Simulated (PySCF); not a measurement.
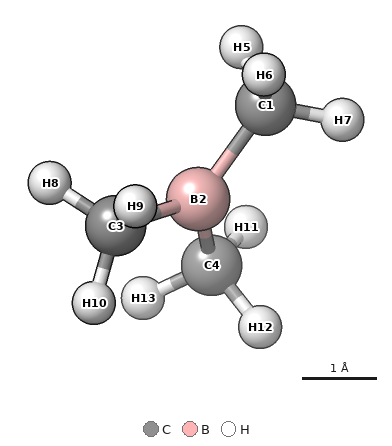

Fig. 1: The structure (ball-and-stick view, seen at a tilt; atoms are numbered from 1 in the order of the input). Bond lengths as drawn: B–C 1.58 Å and C–H 1.09 Å.

**C$_{3}$H$_{9}$B: excited-state calculation**

C$_{3}$H$_{9}$B (trimethylborane), computed with TDA OLYP/def2-SVPD, vertical, gas phase, core orbitals frozen in the response (PySCF 2.14.0).

The geometry comes from this level: GFN2-xTB. It belongs to a series of runs on one base structure; here: OLYP/def2-SVPD; 3 states, TDA.

### Input file
```
{"job": {"kind": "uv", "xc": "OLYP", "basis": "def2-SVPD", "nstates": 3, "ntriplets": 0, "tda": true}, "charge": 0, "multiplicity": 1}
C     -0.472886     1.506657    -0.049720
B      0.009087     0.004569    -0.020197
C      1.543495    -0.345350     0.081143
C     -1.059557    -1.156150    -0.056618
H     -0.889493     1.767540     0.923871
H      0.315224     2.225045    -0.261631
H     -1.276181     1.666365    -0.766841
H      1.830442    -0.319047     1.133600
H      2.187357     0.369465    -0.426564
H      1.788698    -1.341200    -0.281236
H     -2.046809    -0.854483     0.286418
H     -1.177732    -1.488227    -1.089298
H     -0.756032    -2.034698     0.509344
```

The first line tells a small driver script what to run in PySCF; the rest is the geometry in Å.

Machine: 1 CPU thread, shared host.

Launched with:
```bash
OMP_NUM_THREADS=1 python <driver script> task.json out
```

### The program's output
```
coarse grid: 9928 points
cycle   1  E = -144.2979749960  dE = -4.322e-02  |g| = 6.508e-01  |ddm| = 4.627e+00
cycle   2  E = -144.1283724481  dE =  1.696e-01  |g| = 9.868e-01  |ddm| = 2.307e+00
cycle   3  E = -144.4193327401  dE = -2.910e-01  |g| = 5.135e-02  |ddm| = 1.659e+00
cycle   4  E = -144.4199392513  dE = -6.065e-04  |g| = 2.842e-02  |ddm| = 1.671e-01
cycle   5  E = -144.4201825239  dE = -2.433e-04  |g| = 1.107e-03  |ddm| = 7.688e-02
cycle   6  E = -144.4201828190  dE = -2.951e-07  |g| = 4.616e-04  |ddm| = 4.060e-03
final grid: 93184 points
cycle   7  E = -144.4325990677  dE = -3.477e-05  |g| = 1.112e-02  |ddm| = 2.149e-01
cycle   8  E = -144.4325563951  dE =  4.267e-05  |g| = 1.654e-02  |ddm| = 3.139e-02
cycle   9  E = -144.4326342174  dE = -7.782e-05  |g| = 3.234e-04  |ddm| = 1.861e-02
cycle  10  E = -144.4326342466  dE = -2.916e-08  |g| = 1.104e-04  |ddm| = 7.149e-04
cycle  11  E = -144.4326342502  dE = -3.560e-09  |g| = 1.772e-05  |ddm| = 1.896e-04
cycle  12  E = -144.4326342503  dE = -9.476e-11  |g| = 4.262e-06  |ddm| = 4.042e-05
```

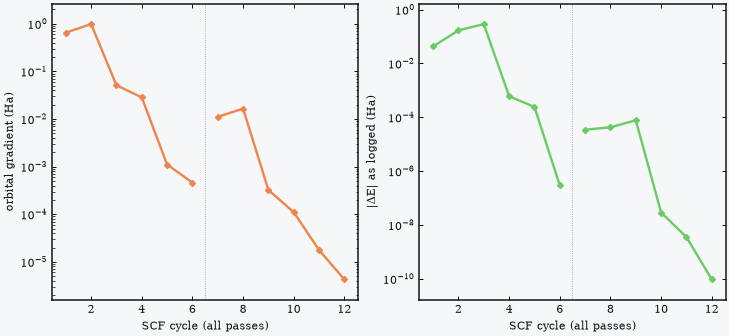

Fig. 2: Convergence of the self-consistent field: orbital gradient and size of the energy change against the SCF cycle. The dotted line marks the change from a coarse to the final integration grid. The first 6 cycles use a coarse grid, the final grid takes over at cycle 7, and the field converges after 12 cycles in all.

```
converged SCF energy = -144.4326342503

Static polarisability (au): isotropic 54.093, principal 45.211 58.383 58.685

Singlet excitations
state   eV       nm        f      main configurations
  1   6.1498    201.6   0.00016   H-1->L 0.90, H->L 0.10
  2   6.1742    200.8   0.00080   H->L 0.90, H-1->L 0.10
  3   6.6449    186.6   0.04493   H->L+1 0.99
```

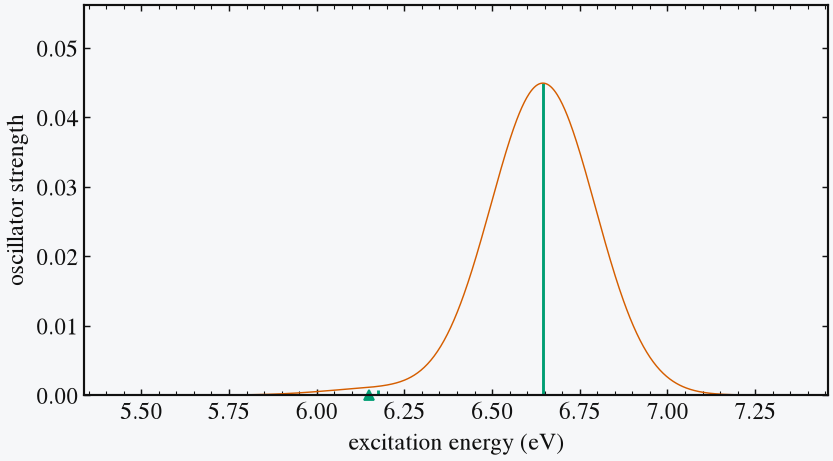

Fig. 3: Computed excitations as sticks (degenerate states added up, dark ones marked on the axis), with a Gaussian envelope of 0.35 eV full width at half maximum, scaled to the tallest. Of the 3 states the lowest lies at 6.15 eV (f = 0.000); the strongest line is at 6.64 eV, or 187 nm (f = 0.045).

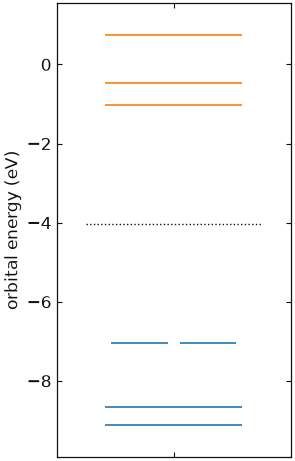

Fig. 4: Orbital energies near the frontier; the dotted line parts filled from empty levels, and levels within 0.02 eV of each other stand side by side. Highest filled −7.04 eV, lowest empty −1.02 eV, 6.02 eV apart.

### Summary

```tsv
quantity	value
outcome	converged
total energy	−144.432634 hartree
HOMO	−7.04 eV
LUMO	−1.02 eV
dipole moment	0.06 D
mean polarisability	54.09 a.u.
lowest excitation	6.15 eV
wall time	11 s
peak memory	0.49 GiB
```

### Notes

Settings chosen away from the usual ones: OLYP/def2-SVPD; 3 states, TDA.

Hardware: one thread of Arm Neoverse V1. The machine was shared with other jobs.
